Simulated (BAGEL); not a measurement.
# HF/3-21G (density fitting with qzvpp-jkfit) run of Si2H5OF (SMILES O[SiH2][SiH2]F)

What is the energy change on altering one bond length of Si2H5OF at HF/3-21G (density fitting with qzvpp-jkfit)? 

The calculation is run with BAGEL 1.2.2.

3 further runs of the same task are left out: 1 that didn't finish, 2 set aside as unsound or not needed.

## 1. The molecule

Si2H5OF: 9 atoms, total charge 0, spin state singlet. As SMILES, `O[SiH2][SiH2]F`. The coordinates come from a PBE0-D4/def2-TZVP relaxation. This is one conformer, not always the lowest.

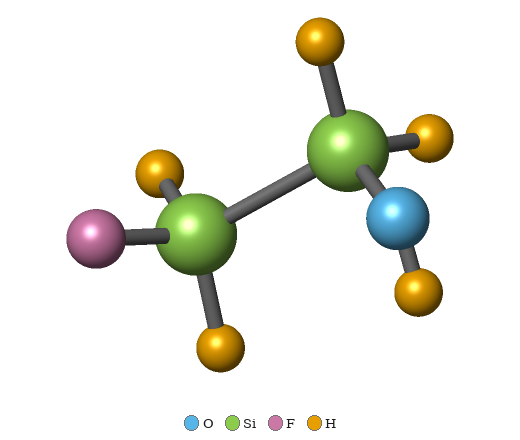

The structure, seen from a chosen angle (oxygen blue, silicon green, fluorine pink, hydrogen amber).

## 2. A single-point energy at HF/3-21G (density fitting with qzvpp-jkfit)

The input, hf.json:

```json
{ "bagel": [

{
  "title": "molecule",
  "basis": "3-21g",
  "df_basis": "qzvpp-jkfit",
  "angstrom": "true",
  "geometry": [
    { "atom": "O", "xyz": [      -0.736600,       1.478100,      -1.289100 ] },
    { "atom": "Si", "xyz": [       0.519200,       0.652700,      -0.604800 ] },
    { "atom": "Si", "xyz": [      -0.171900,      -1.086100,       0.820800 ] },
    { "atom": "F", "xyz": [      -0.961500,      -2.225600,       0.008000 ] },
    { "atom": "H", "xyz": [      -1.388700,       1.870700,      -0.707600 ] },
    { "atom": "H", "xyz": [       1.385300,       1.547800,       0.220500 ] },
    { "atom": "H", "xyz": [       1.318300,       0.125300,      -1.737200 ] },
    { "atom": "H", "xyz": [       1.000300,      -1.724100,       1.479000 ] },
    { "atom": "H", "xyz": [      -1.090400,      -0.581300,       1.879500 ] }
  ]
},

{ "title": "hf" },

{ "title": "print", "file": "orbitals.molden", "orbitals": "true" }

]}
```

Run with:

```sh
$ BAGEL_NUM_THREADS=1 BAGEL hf.json > hf.out
```

Log:

```text
* using 1 threads per process

  ===============================================================
  ===============================================================

  *** Geometry ***

  { "atom" : "O", "xyz" : [     -1.391972,      2.793204,     -2.436046 ] },
  { "atom" : "Si", "xyz" : [      0.981146,      1.233424,     -1.142906 ] },
  { "atom" : "Si", "xyz" : [     -0.324844,     -2.052432,      1.551087 ] },
  { "atom" : "F", "xyz" : [     -1.816972,     -4.205774,      0.015118 ] },
  { "atom" : "H", "xyz" : [     -2.624263,      3.535111,     -1.337170 ] },
  { "atom" : "H", "xyz" : [      2.617838,      2.924918,      0.416685 ] },
  { "atom" : "H", "xyz" : [      2.491226,      0.236783,     -3.282832 ] },
  { "atom" : "H", "xyz" : [      1.890293,     -3.258077,      2.794905 ] },
  { "atom" : "H", "xyz" : [     -2.060557,     -1.098498,      3.551740 ] },

  Number of auxiliary basis functions:      500

  Since a DF basis is specified, we compute 2- and 3-index integrals:
    o Being stored without compression. Storage requirement is 0.012 GB

  Number of basis functions:       54
  Number of electrons      :       50

    * METHOD: MOLECULE                             0.19

  *** RHF ***

  === Nuclear Repulsion ===
   222.2607047634

      * DIIS with orbital gradients will be used.

  === RHF iteration (3-21g) ===
      0       -750.92349091          0.02754394           0.04
      1       -751.04927021          0.01706241           0.04
      2       -751.10863171          0.00121735           0.04
      3       -751.10930719          0.00025190           0.04
      4       -751.10932881          0.00009553           0.04
      5       -751.10933275          0.00002051           0.04
      6       -751.10933305          0.00000413           0.04
      7       -751.10933306          0.00000088           0.04
      8       -751.10933307          0.00000032           0.04
      9       -751.10933307          0.00000015           0.04
     10       -751.10933307          0.00000003           0.04
     11       -751.10933307          0.00000001           0.04
    * SCF iteration converged.

    * Permanent dipole moment:
           (   -0.194192,    -0.626593,    -0.891057) a.u.

    * METHOD: HF                                   0.60

    * METHOD: PRINT                                0.01

  ===============================================================
```

Wall time 1.1 s (1 thread of AMD EPYC 7B13 (Zen 3), shared host); peak memory 0.089 GiB.

## 3. The distorted shape

The input, job.json:

```json
{ "bagel" : [

{
  "title" : "molecule",
  "basis" : "3-21g",
  "df_basis" : "qzvpp-jkfit",
  "angstrom" : true,
  "geometry" : [
    { "atom" : "O", "xyz" : [   -1.429508,    0.761991,   -1.949367 ] },
    { "atom" : "Si", "xyz" : [   -0.173708,   -0.063409,   -1.265067 ] },
    { "atom" : "Si", "xyz" : [   -0.864808,   -1.802209,    0.160533 ] },
    { "atom" : "F", "xyz" : [   -1.654408,   -2.941709,   -0.652267 ] },
    { "atom" : "H", "xyz" : [   -2.081608,    1.154591,   -1.367867 ] },
    { "atom" : "H", "xyz" : [    1.385300,    1.547800,    0.220500 ] },
    { "atom" : "H", "xyz" : [    0.625392,   -0.590809,   -2.397467 ] },
    { "atom" : "H", "xyz" : [    0.307392,   -2.440209,    0.818733 ] },
    { "atom" : "H", "xyz" : [   -1.783308,   -1.297409,    1.219233 ] }
  ]
},
{ "title" : "hf" },
{ "title" : "print", "file" : "orbitals.molden", "orbitals" : true }

]}
```

Run with:

```sh
$ BAGEL_NUM_THREADS=1 BAGEL job.json > job.out
```

Log:

```text
* using 1 threads per process

  ===============================================================
  ===============================================================

  *** Geometry ***

  { "atom" : "O", "xyz" : [     -2.701379,      1.439954,     -3.683770 ] },
  { "atom" : "Si", "xyz" : [     -0.328261,     -0.119826,     -2.390630 ] },
  { "atom" : "Si", "xyz" : [     -1.634250,     -3.405681,      0.303363 ] },
  { "atom" : "F", "xyz" : [     -3.126378,     -5.559024,     -1.232606 ] },
  { "atom" : "H", "xyz" : [     -3.933669,      2.181861,     -2.584894 ] },
  { "atom" : "H", "xyz" : [      2.617838,      2.924918,      0.416685 ] },
  { "atom" : "H", "xyz" : [      1.181820,     -1.116467,     -4.530556 ] },
  { "atom" : "H", "xyz" : [      0.580887,     -4.611327,      1.547181 ] },
  { "atom" : "H", "xyz" : [     -3.369964,     -2.451748,      2.304016 ] },

  Number of auxiliary basis functions:      500

  Since a DF basis is specified, we compute 2- and 3-index integrals:
    o Being stored without compression. Storage requirement is 0.012 GB

  Number of basis functions:       54
  Number of electrons      :       50

    * METHOD: MOLECULE                             0.18

  *** RHF ***

  === Nuclear Repulsion ===
   218.6968510843

      * DIIS with orbital gradients will be used.

  === RHF iteration (3-21g) ===
      0       -750.78140391          0.02755011           0.05
      1       -750.91392754          0.01739288           0.04
      2       -750.97546737          0.00147895           0.04
      3       -750.97642542          0.00045480           0.04
      4       -750.97651722          0.00013666           0.04
      5       -750.97652751          0.00004684           0.04
      6       -750.97652891          0.00001586           0.04
      7       -750.97652913          0.00000409           0.04
      8       -750.97652913          0.00000226           0.04
      9       -750.97652914          0.00000072           0.04
     10       -750.97652914          0.00000024           0.04
     11       -750.97652914          0.00000010           0.04
     12       -750.97652914          0.00000003           0.04
     13       -750.97652914          0.00000001           0.04
    * SCF iteration converged.

    * Permanent dipole moment:
           (    0.345918,    -0.039648,    -0.550604) a.u.

    * METHOD: HF                                   0.70

    * METHOD: PRINT                                0.01

  ===============================================================
```

It took 1.1 s on 1 thread of AMD EPYC 7B13 (Zen 3), shared host; peak memory 0.089 GiB.

## 4. Summary of results

Level: HF/3-21G (density fitting with qzvpp-jkfit).

```
                                                          quantity          value
                                         first shape: total energy  -751.10933 Eh
                                        first shape: dipole moment         2.81 D
                                          first shape: HOMO energy      -10.79 eV
                                          first shape: LUMO energy        3.20 eV
                                        first shape: HOMO–LUMO gap       14.00 eV
                                     distorted shape: total energy  -750.97653 Eh
                                    distorted shape: dipole moment         1.66 D
                                      distorted shape: HOMO energy       -8.81 eV
                                      distorted shape: LUMO energy        0.48 eV
                                    distorted shape: HOMO–LUMO gap        9.29 eV
energy change with the Si2–H6 bond stretched from 1.494 to 2.689 Å       3.614 eV
```

In words: One bond (distorted shape) is far stretched, which a spin-restricted single reference describes badly; a broken-symmetry solution may lie lower. With the Si2–H6 bond stretched from 1.494 to 2.689 Å the energy rises by 3.61 eV (83 kcal/mol). The first shape isn't relaxed at this level, so the change isn't measured from a minimum. A restricted reference can't describe the breaking bond well at this length.
